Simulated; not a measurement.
| atom | x (Å) | y (Å) | z (Å) |
| --- | --- | --- | --- |
| C | -0.1007 | -0.6368 | -1.4279 |
| C | 0.1227 | -0.3158 | -0.0120 |
| C | -0.4619 | 0.1472 | 1.0594 |
| C | -0.2034 | 1.1112 | 1.9607 |
| S | 1.2677 | 0.9473 | 0.7787 |
| H | -1.0076 | -1.2414 | -1.5014 |
| H | 0.7221 | -1.2153 | -1.8496 |
| H | -0.2444 | 0.2659 | -2.0299 |
| H | -0.0061 | 0.8918 | 3.0049 |

Geometry: PBE0-D4/def2-TZVP.

All numbers below come from RKS PBE0-D4/def2-TZVPP.

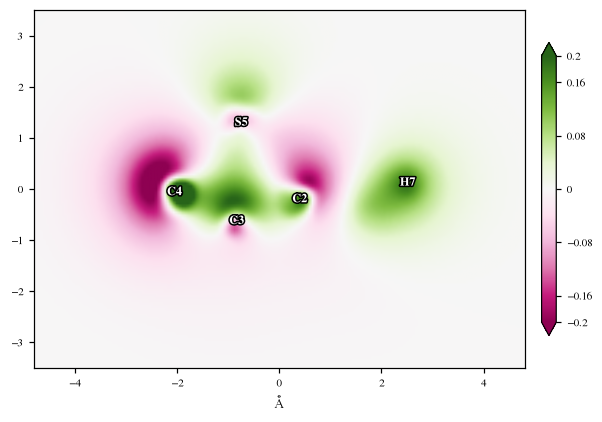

C₄H₄S. The HOMO on the plane of atoms C2, C3 and S5 (values in Å⁻³ᐟ²; the overall sign is arbitrary).

> Where does this orbital lie, and at what energy?

It lies mainly on C4 (about 40 %), C2 (about 25 %) and C3 (about 10 %). Its energy is −6.17 eV.

Time and hardware: the PBE0-D4/def2-TZVPP single point behind this (9 atoms in its input) took 3.8 s of wall time on 2 threads of Arm Neoverse V1. The host was shared, so the time is rough. The program was a development build.
